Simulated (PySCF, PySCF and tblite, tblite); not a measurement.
# C₃H₃F₂NO: telling isomers apart by computed NMR, part 2 of 3

PySCF and tblite. Atoms count from 0. The steps go on from the part before.

## Step 7: The ensemble, isomer A: properties at PBE0/pcSseg-1

Job settings and geometry (Å):

```
{"job": {"study": "conf", "smiles": "O=C/N=C\\C(F)F", "search": {"seed": 3282, "n_embed": 90, "ff_keep": 18, "window": 2.5, "nmax": 6, "temps": [250, 298.15, 350], "t_ref": 298.15, "order": 0.0005}, "level": {"nmr": {"xc": "PBE0", "basis": "pcSseg-1"}, "j": {"xc": "B3LYP", "basis": {"default": "6-31G*", "H": "pcJ-1", "F": "pcJ-1"}, "nuclei": ["H", "F", "P", "Si", "B"]}}, "kind": "conf"}, "charge": 0, "multiplicity": 1}
O      2.461753    -0.282699     0.611488
C      1.772688    -0.140561    -0.357832
N      0.783466     0.773650    -0.511658
C     -0.424116     0.829528    -0.215834
C     -1.192877    -0.288702     0.464592
F     -0.765663    -1.498472     0.041003
F     -2.508572    -0.204426     0.171894
H      1.966289    -0.645954    -1.325713
H     -1.003504     1.713233    -0.463124
H     -1.080579    -0.250942     1.562656
```

The program printed:

```text
conformer  sym    E(xTB)   E(DFT)   G(298.15 K)  weight  dipole/D
    1     C1      0.000    0.000    0.000   0.9237    2.549
    2     C1      1.708    1.590    1.477   0.0763    4.660

mean shielding (ppm) by class
class atoms           250 K   298.15 K      350 K
  0 O  0           -158.314   -158.186    -158.04
  1 C  1             19.294     19.423     19.568
  2 N  2           -149.263   -149.074   -148.861
  3 C  3             32.396     32.555     32.736
  4 C  4              71.89     71.849     71.803
  5 F  5,6           323.04    322.937    322.821
  6 H  7              22.31     22.313     22.316
  7 H  8             24.166     24.169     24.172
  8 H  9             25.283     25.288     25.295
```

The search (ETKDG and KDG, MMFF94s, GFN2-xTB) embedded 90 structures, kept 2 distinct ones after the force field and 2 after xTB; 2 were carried on (window 2.5 kcal/mol at the search's own energies). Energies: PBE0/pcSseg-1 with D3(BJ).

The conformers at 298 K:

```
no.  group  mirror pair  ΔE xTB  ΔE DFT    ΔG  weight (%)  μ (D)  O0–C1–N2–C3 (°)  N2–C3–C4–F5 (°)     A, B, C (GHz)
  1     C1          yes    0.00    0.00  0.00        92.4   2.55              -85              -36  6.38, 1.60, 1.39
  2     C1          yes    1.71    1.59  1.48         7.6   4.66               96              -13  5.80, 1.67, 1.44
```

Energies in kcal/mol. ΔG holds xTB vibrations and rotation, symmetry numbers and mirror pairs.

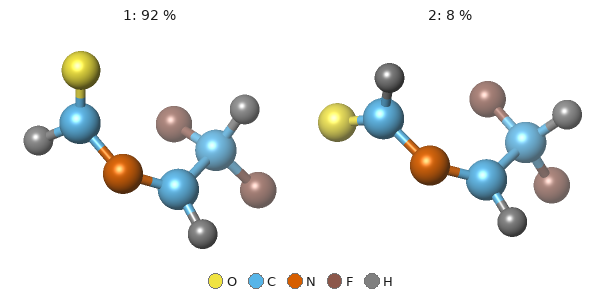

The conformers with their weights.

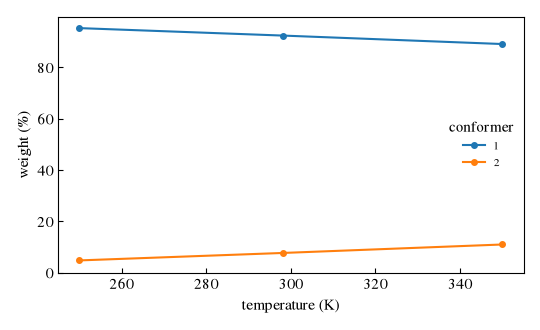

Weights against temperature.

Other ways of weighting, at the same temperature:

```
                      scheme    1   2  mean μ (D)
             DFT free energy   92   8        2.71
DFT energy, symmetry counted   94   6        2.68
            DFT energy alone   94   6        2.68
xTB energy, symmetry counted   95   5        2.66
             xTB free energy   94   6        2.68
       lowest conformer only  100   0        2.55
               equal weights   50  50        3.60
```

Shifts against references run at the same level (¹⁵N NH3 267.7, ¹⁹F CFCl3 170.9, ¹H TMS 31.72, ¹⁷O H2O 336.1, ¹³C TMS 186.9 ppm of shielding), by class of atoms, at 298 K:

```
 atoms                           environment   no. 1   no. 2  average
    C1                 amide carbonyl carbon   167.8   163.4    167.5
    C3                            C=N carbon   154.8   149.3    154.4
    C4                  sp3 CH bonded to 2 F   115.0   116.4    115.1
    H7  hydrogen on an amide carbonyl carbon    9.41    9.32     9.40
    H8              hydrogen on a C=N carbon    7.56    7.45     7.55
    H9   hydrogen on an sp3 CH bonded to 2 F    6.44    6.25     6.43
    O0            amide-type carbonyl oxygen   494.6   490.2    494.3
    N2                        imine nitrogen   417.3   410.8    416.8
F5, F6               fluorine of a CF2 group  -152.3  -148.7   -152.0
```

Couplings (Hz, B3LYP/pcJ-1+6-31G*; one pair named for each class), from conformers that hold 100 % of the weight:

```
 pair  bonds  no. 1  no. 2  average
F5–F6      2  270.7  276.3    271.1
F5–H9      2   59.9   59.7     59.9
F5–H8      3    6.4    7.5      6.5
H7–H8      4   -1.4   -2.1     -1.5
```

Effective distances for nuclear Overhauser effects, ⟨r⁻⁶⟩^(−1/6) over all pairs of two classes (Å): H8···H9 2.81; H7···H8 3.89; H7···H9 4.19.

## Step 8: GFN2-xTB relaxation, isomer B, conformer 1

Job settings and geometry (Å):

```
{"job": {"xc": "GFN2-xTB", "basis": "xTB", "kind": "relax"}, "charge": 0, "multiplicity": 1}
O     -2.571100     0.008500     0.308400
C     -1.899900    -0.195200    -0.695700
N     -0.517800    -0.127300    -0.748800
C      0.086400     0.058400     0.367400
C      1.583100     0.174200     0.485800
F      2.082800    -0.705200     1.383700
F      2.230700    -0.065100    -0.696400
H     -2.369800    -0.465400    -1.637700
H     -0.447300     0.137600     1.338000
H      1.831800     1.184300     0.818000
```

The program printed:

```text
step      E/eV     max force
  0    -662.40550    2.574
  1    -662.43357    2.792
  2    -662.48181    0.457
  3    -662.48595    0.367
  4    -662.49095    0.222
  5    -662.49555    0.220
  6    -662.49892    0.246
  7    -662.50371    0.245
  8    -662.50829    0.234
  9    -662.51451    0.315
 10    -662.52332    0.418
 11    -662.53649    0.540
 12    -662.55313    0.582
 13    -662.57353    0.638
 14    -662.59206    0.508
 15    -662.61006    0.400
 16    -662.62637    0.391
 17    -662.63850    0.721
 18    -662.64852    1.022
 19    -662.67543    0.597
 20    -662.69440    0.359
 21    -662.70832    0.538
 22    -662.71860    0.427
 23    -662.72745    0.788
 24    -662.73893    0.406
 25    -662.74740    0.263
 26    -662.75522    0.222
 27    -662.75972    0.212
 28    -662.76475    0.265
 29    -662.76864    0.190
 30    -662.77219    0.158
 31    -662.77544    0.154
 32    -662.77815    0.159
 33    -662.78083    0.115
 34    -662.78293    0.121
 35    -662.78431    0.099
 36    -662.78533    0.089
 37    -662.78640    0.094
 38    -662.78741    0.137
 39    -662.78822    0.092
 40    -662.78889    0.103
 41    -662.78945    0.074
 42    -662.78996    0.070
 43    -662.79031    0.066
 44    -662.79059    0.053
 45    -662.79087    0.047
 46    -662.79115    0.058
 47    -662.79135    0.056
 48    -662.79146    0.041
 49    -662.79150    0.017
 50    -662.79150    0.017
 51    -662.79151    0.018
 52    -662.79152    0.007
 53    -662.79152    0.006
 54    -662.79153    0.007
 55    -662.79153    0.010
 56    -662.79154    0.009
 57    -662.79155    0.012
 58    -662.79156    0.008
 59    -662.79156    0.007
 60    -662.79157    0.007
 61    -662.79158    0.009
 62    -662.79159    0.010
 63    -662.79160    0.012
 64    -662.79162    0.014
 65    -662.79163    0.010
 66    -662.79164    0.009
 67    -662.79165    0.006
 68    -662.79165    0.005
 69    -662.79165    0.005
 70    -662.79165    0.007
 71    -662.79166    0.007
 72    -662.79166    0.007
 73    -662.79167    0.011
 74    -662.79168    0.013
 75    -662.79170    0.014
 76    -662.79172    0.017
 77    -662.79175    0.020
 78    -662.79178    0.020
 79    -662.79181    0.017
 80    -662.79184    0.017
 81    -662.79188    0.020
 82    -662.79193    0.023
 83    -662.79199    0.023
 84    -662.79206    0.026
 85    -662.79216    0.027
 86    -662.79233    0.044
 87    -662.79276    0.078
 88    -662.79343    0.118
 89    -662.75896    0.939
 90    -662.79412    0.128
 91    -662.79458    0.102
 92    -662.79681    0.148
 93    -662.79767    0.140
 94    -662.79875    0.292
 95    -662.79964    0.238
 96    -662.80232    0.096
 97    -662.80321    0.173
 98    -662.80466    0.137
 99    -662.80861    0.092
100    -662.81021    0.119
101    -662.80783    0.338
102    -662.81153    0.080
103    -662.81177    0.047
104    -662.81200    0.043
105    -662.81257    0.037
106    -662.81272    0.031
107    -662.81281    0.019
108    -662.81287    0.021
109    -662.81292    0.023
110    -662.81295    0.016
111    -662.81297    0.017
112    -662.81300    0.020
113    -662.81304    0.023
114    -662.81311    0.025
115    -662.81319    0.029
116    -662.81327    0.026
117    -662.81332    0.022
118    -662.81335    0.020
119    -662.81336    0.011
120    -662.81338    0.006
121    -662.81338    0.007
122    -662.81339    0.006
123    -662.81339    0.003
```

The energy fell by 0.408 eV, and the atoms moved 0.76 Å (root mean square).

## Step 9: Shieldings, isomer B, conformer 1: PBE0/pcSseg-1

Job settings and geometry (Å):

```
{"job": {"xc": "PBE0", "basis": "pcSseg-1", "kind": "nmr", "pop": false}, "charge": 0, "multiplicity": 1}
O     -2.970414     0.478178     0.073209
C     -2.026211     0.090375    -0.550715
N     -0.722542     0.257812    -0.243097
C      0.165262    -0.333718     0.400040
C      1.570372     0.225419     0.430726
F      2.029677     0.247565     1.699966
F      2.396789    -0.595148    -0.262526
H     -2.104237    -0.333037    -1.575223
H      0.027198    -1.269305     0.945920
H      1.642989     1.236514     0.004567
```

The program printed:

```text
coarse grid: 9440 points
cycle   1  E = -444.9877640237  dE =  1.278e+00  |g| = 1.013e+00  |ddm| = 2.820e+00
cycle   2  E = -443.9364061632  dE =  1.051e+00  |g| = 2.421e+00  |ddm| = 2.314e+00
cycle   3  E = -445.1447282834  dE = -1.208e+00  |g| = 4.155e-01  |ddm| = 1.984e+00
cycle   4  E = -445.1751436489  dE = -3.042e-02  |g| = 1.587e-01  |ddm| = 3.688e-01
cycle   5  E = -445.1783234717  dE = -3.180e-03  |g| = 7.580e-02  |ddm| = 1.128e-01
cycle   6  E = -445.1795905442  dE = -1.267e-03  |g| = 1.740e-02  |ddm| = 5.444e-02
cycle   7  E = -445.1796509101  dE = -6.037e-05  |g| = 5.645e-03  |ddm| = 1.414e-02
cycle   8  E = -445.1796563644  dE = -5.454e-06  |g| = 1.751e-03  |ddm| = 4.394e-03
final grid: 95152 points
cycle   9  E = -445.2409819129  dE = -1.204e-05  |g| = 1.257e-02  |ddm| = 1.853e-02
cycle  10  E = -445.2408928040  dE =  8.911e-05  |g| = 2.517e-02  |ddm| = 2.384e-02
cycle  11  E = -445.2410113931  dE = -1.186e-04  |g| = 2.347e-03  |ddm| = 1.660e-02
cycle  12  E = -445.2410124927  dE = -1.100e-06  |g| = 4.401e-04  |ddm| = 1.542e-03
cycle  13  E = -445.2410125229  dE = -3.020e-08  |g| = 1.552e-04  |ddm| = 3.677e-04
cycle  14  E = -445.2410125270  dE = -4.077e-09  |g| = 7.208e-05  |ddm| = 1.339e-04
cycle  15  E = -445.2410125280  dE = -9.702e-10  |g| = 1.206e-05  |ddm| = 4.566e-05
converged SCF energy = -445.2410125280

GIAO shielding tensors (ppm)
atom      isotropic    diamagn.    paramagn.     s11        s22        s33       span
  0 O     -160.719     395.226    -555.945   -588.728   -236.968    343.540    932.268
  1 C       22.620     246.060    -223.440    -76.676     57.072     87.464    164.140
  2 N     -145.637     333.887    -479.524   -407.437   -140.619    111.146    518.584
  3 C       35.783     254.627    -218.845    -35.801     16.483    126.666    162.467
  4 C       67.073     241.160    -174.087     51.602     71.922     77.696     26.093
  5 F      310.914     469.518    -158.605    210.903    332.761    389.077    178.174
  6 F      305.061     470.604    -165.542    196.189    329.890    389.105    192.917
  7 H       22.418      26.548      -4.130     20.232     22.269     24.752      4.520
  8 H       23.935      29.942      -6.007     22.879     23.955     24.972      2.093
  9 H       25.650      27.980      -2.330     23.457     24.849     28.646      5.189
```

Wall time 7.8 s (1 thread of AMD EPYC 7B13, shared host); peak memory 0.66 GiB.

Key values: HOMO -8.02 eV, LUMO -1.99 eV; dipole 2.06 D.

## Step 10: Couplings, isomer B, conformer 1: B3LYP/pcJ-1+6-31G*

Changed since step 9:

```diff
@@ -1,2 +1,2 @@
-{"job": {"xc": "PBE0", "basis": "pcSseg-1", "kind": "nmr", "pop": false}, "charge": 0, "multiplicity": 1}
+{"job": {"xc": "B3LYP", "basis": {"default": "6-31G*", "H": "pcJ-1", "F": "pcJ-1"}, "nuclei": ["H", "F", "P", "Si", "B"], "kind": "j"}, "charge": 0, "multiplicity": 1}
 O     -2.970414     0.478178     0.073209
```

The program printed:

```text
coarse grid: 9440 points
cycle   1  E = -445.5517752396  dE =  1.262e+00  |g| = 1.072e+00  |ddm| = 3.124e+00
cycle   2  E = -443.2598881195  dE =  2.292e+00  |g| = 3.005e+00  |ddm| = 2.958e+00
cycle   3  E = -445.6462331886  dE = -2.386e+00  |g| = 7.321e-01  |ddm| = 2.803e+00
cycle   4  E = -445.7627407872  dE = -1.165e-01  |g| = 1.310e-01  |ddm| = 6.474e-01
cycle   5  E = -445.7610602590  dE =  1.681e-03  |g| = 1.629e-01  |ddm| = 2.302e-01
cycle   6  E = -445.7670376603  dE = -5.977e-03  |g| = 1.889e-02  |ddm| = 1.253e-01
cycle   7  E = -445.7671116337  dE = -7.397e-05  |g| = 6.372e-03  |ddm| = 1.868e-02
cycle   8  E = -445.7671203344  dE = -8.701e-06  |g| = 2.020e-03  |ddm| = 7.143e-03
final grid: 95152 points
cycle   9  E = -445.7438763654  dE = -7.900e-05  |g| = 8.929e-03  |ddm| = 1.643e-02
cycle  10  E = -445.7438471234  dE =  2.924e-05  |g| = 1.547e-02  |ddm| = 1.691e-02
cycle  11  E = -445.7438902590  dE = -4.314e-05  |g| = 2.634e-03  |ddm| = 1.178e-02
cycle  12  E = -445.7438915867  dE = -1.328e-06  |g| = 5.685e-04  |ddm| = 2.157e-03
cycle  13  E = -445.7438916422  dE = -5.555e-08  |g| = 1.439e-04  |ddm| = 4.656e-04
cycle  14  E = -445.7438916460  dE = -3.805e-09  |g| = 5.344e-05  |ddm| = 1.407e-04
cycle  15  E = -445.7438916466  dE = -5.775e-10  |g| = 1.035e-05  |ddm| = 4.002e-05
converged SCF energy = -445.7438916466

Indirect spin-spin couplings (Hz)
  i      j    bonds     total        FC       PSO       DSO        SD
  5 F    6 F    2    348.841    60.033   182.606    -0.700   106.902
  5 F    7 H    5     -0.937    -0.868     0.743    -1.023     0.211
  5 F    8 H    3      1.948     1.458     0.521    -0.002    -0.028
  5 F    9 H    2     60.177    63.543     1.076    -1.071    -3.370
  6 F    7 H    5      8.490     8.318     0.548    -0.382     0.007
  6 F    8 H    3      1.096     0.523     0.722    -0.366     0.218
  6 F    9 H    2     60.485    63.919     1.025    -1.018    -3.441
  7 H    8 H    4     -2.967    -2.641     0.592    -0.919         -
  8 H    9 H    3      5.960     6.902     1.833    -2.776         -
```

Wall time 11 s (1 thread of AMD EPYC 7B13, shared host); peak memory 0.74 GiB.

This run: HOMO -7.51 eV, LUMO -1.98 eV; dipole 1.75 D.

## Step 11: The ensemble, isomer B: properties at PBE0/pcSseg-1

Job settings and geometry (Å):

```
{"job": {"study": "conf", "smiles": "O=C/N=C/C(F)F", "search": {"seed": 3282, "n_embed": 90, "ff_keep": 18, "window": 2.5, "nmax": 6, "temps": [250, 298.15, 350], "t_ref": 298.15, "order": 0.0005}, "level": {"nmr": {"xc": "PBE0", "basis": "pcSseg-1"}, "j": {"xc": "B3LYP", "basis": {"default": "6-31G*", "H": "pcJ-1", "F": "pcJ-1"}, "nuclei": ["H", "F", "P", "Si", "B"]}}, "kind": "conf"}, "charge": 0, "multiplicity": 1}
O     -2.970414     0.478178     0.073209
C     -2.026211     0.090375    -0.550715
N     -0.722542     0.257812    -0.243097
C      0.165262    -0.333718     0.400040
C      1.570372     0.225419     0.430726
F      2.029677     0.247565     1.699966
F      2.396789    -0.595148    -0.262526
H     -2.104237    -0.333037    -1.575223
H      0.027198    -1.269305     0.945920
H      1.642989     1.236514     0.004567
```

The program printed:

```text
conformer  sym    E(xTB)   E(DFT)   G(298.15 K)  weight  dipole/D
    1     C1      0.000    0.000    0.000   1.0000    2.062

mean shielding (ppm) by class
class atoms           250 K   298.15 K      350 K
  0 O  0           -160.719   -160.719   -160.719
  1 C  1              22.62      22.62      22.62
  2 N  2           -145.637   -145.637   -145.637
  3 C  3             35.783     35.783     35.783
  4 C  4             67.073     67.073     67.073
  5 F  5,6          307.988    307.988    307.988
  6 H  7             22.418     22.418     22.418
  7 H  8             23.935     23.935     23.935
  8 H  9              25.65      25.65      25.65
```

The search (ETKDG and KDG, MMFF94s, GFN2-xTB) embedded 90 structures, kept 3 distinct ones after the force field and 1 after xTB; 1 was carried on (window 2.5 kcal/mol at the search's own energies). Energies: PBE0/pcSseg-1 with D3(BJ).

Conformer by conformer (298 K):

```
no.  group  mirror pair  ΔE xTB  ΔE DFT    ΔG  weight (%)  μ (D)  O0–C1–N2–C3 (°)  N2–C3–C4–F5 (°)     A, B, C (GHz)
  1     C1          yes    0.00    0.00  0.00       100.0   2.06               90              132  8.25, 1.14, 1.04
```

Energies in kcal/mol. ΔG holds xTB vibrations and rotation, symmetry numbers and mirror pairs.

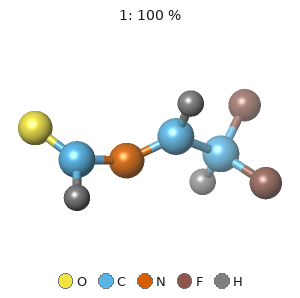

The one conformer.

Shifts against references run at the same level (¹⁵N NH3 267.7, ¹⁹F CFCl3 170.9, ¹H TMS 31.72, ¹⁷O H2O 336.1, ¹³C TMS 186.9 ppm of shielding), by class of atoms, at 298 K:

```
 atoms                           environment  average
    C1                 amide carbonyl carbon    164.3
    C3                            C=N carbon    151.1
    C4                  sp3 CH bonded to 2 F    119.9
    H7  hydrogen on an amide carbonyl carbon     9.30
    H8              hydrogen on a C=N carbon     7.78
    H9   hydrogen on an sp3 CH bonded to 2 F     6.07
    O0            amide-type carbonyl oxygen    496.8
    N2                        imine nitrogen    413.4
F5, F6               fluorine of a CF2 group   -137.0
```

Couplings (Hz, B3LYP/pcJ-1+6-31G*; one pair named for each class), from conformers that hold 100 % of the weight:

```
 pair  bonds  average
F5–F6      2    348.8
F5–H9      2     60.3
H8–H9      3      6.0
F5–H8      3      1.5
H7–H8      4     -3.0
```

Effective distances for nuclear Overhauser effects, ⟨r⁻⁶⟩^(−1/6) over all pairs of two classes (Å): H8···H9 3.13; H7···H8 3.43.

## Step 12: Shieldings, isomer A, conformer 1: B3LYP/6-311+G(2d,p)

Job settings and geometry (Å):

```
{"job": {"xc": "B3LYP", "basis": "6-311+G(2d,p)", "grid": 1, "kind": "nmr", "pop": false}, "charge": 0, "multiplicity": 1}
O      2.174566    -0.321507     0.750101
C      1.673898    -0.159732    -0.324471
N      0.777150     0.868388    -0.607481
C     -0.432849     0.877801    -0.270371
C     -1.088484    -0.286183     0.445920
F     -0.689557    -1.444321    -0.117773
F     -2.425612    -0.194074     0.317376
H      1.937686    -0.730732    -1.235309
H     -1.068767     1.728912    -0.500719
H     -0.849150    -0.333898     1.520199
```

The program printed:

```text
final grid: 43856 points
cycle   1  E = -445.6825551003  dE =  1.234e+00  |g| = 1.090e+00  |ddm| = 2.749e+00
cycle   2  E = -444.3471861734  dE =  1.335e+00  |g| = 2.695e+00  |ddm| = 2.343e+00
cycle   3  E = -445.8408390488  dE = -1.494e+00  |g| = 5.052e-01  |ddm| = 2.035e+00
cycle   4  E = -445.8875783976  dE = -4.674e-02  |g| = 1.852e-01  |ddm| = 3.968e-01
cycle   5  E = -445.8909168897  dE = -3.338e-03  |g| = 1.101e-01  |ddm| = 1.448e-01
cycle   6  E = -445.8935748068  dE = -2.658e-03  |g| = 2.219e-02  |ddm| = 7.302e-02
cycle   7  E = -445.8936688542  dE = -9.405e-05  |g| = 8.324e-03  |ddm| = 1.606e-02
cycle   8  E = -445.8936808090  dE = -1.195e-05  |g| = 2.105e-03  |ddm| = 5.355e-03
cycle   9  E = -445.8936818372  dE = -1.028e-06  |g| = 4.766e-04  |ddm| = 2.211e-03
cycle  10  E = -445.8936818942  dE = -5.709e-08  |g| = 1.158e-04  |ddm| = 5.165e-04
cycle  11  E = -445.8936818973  dE = -3.010e-09  |g| = 3.112e-05  |ddm| = 1.389e-04
cycle  12  E = -445.8936818975  dE = -2.715e-10  |g| = 2.084e-05  |ddm| = 4.451e-05
converged SCF energy = -445.8936818975

GIAO shielding tensors (ppm)
atom      isotropic    diamagn.    paramagn.     s11        s22        s33       span
  0 O     -173.301     387.738    -561.040   -581.051   -255.083    316.230    897.281
  1 C        6.758     255.126    -248.368    -90.722     27.660     83.336    174.058
  2 N     -155.352     310.075    -465.428   -386.323   -179.445     99.710    486.033
  3 C       21.591     255.043    -233.452    -59.666     15.683    108.756    168.422
  4 C       70.650     245.405    -174.755     48.316     70.815     92.819     44.504
  5 F      305.296     467.079    -161.783    207.790    329.981    378.117    170.327
  6 F      322.790     461.129    -138.339    213.336    348.152    406.881    193.545
  7 H       22.314      29.470      -7.156     21.108     22.323     23.511      2.402
  8 H       24.241      29.768      -5.527     22.473     23.399     26.851      4.378
  9 H       25.327      29.655      -4.328     21.837     26.126     28.018      6.181
```

Wall time 12 s (1 thread of AMD EPYC 7B13, shared host); peak memory 0.89 GiB.

Key values: HOMO -7.81 eV, LUMO -2.32 eV; dipole 1.97 D.

(Part 2 of 3 ends here.)
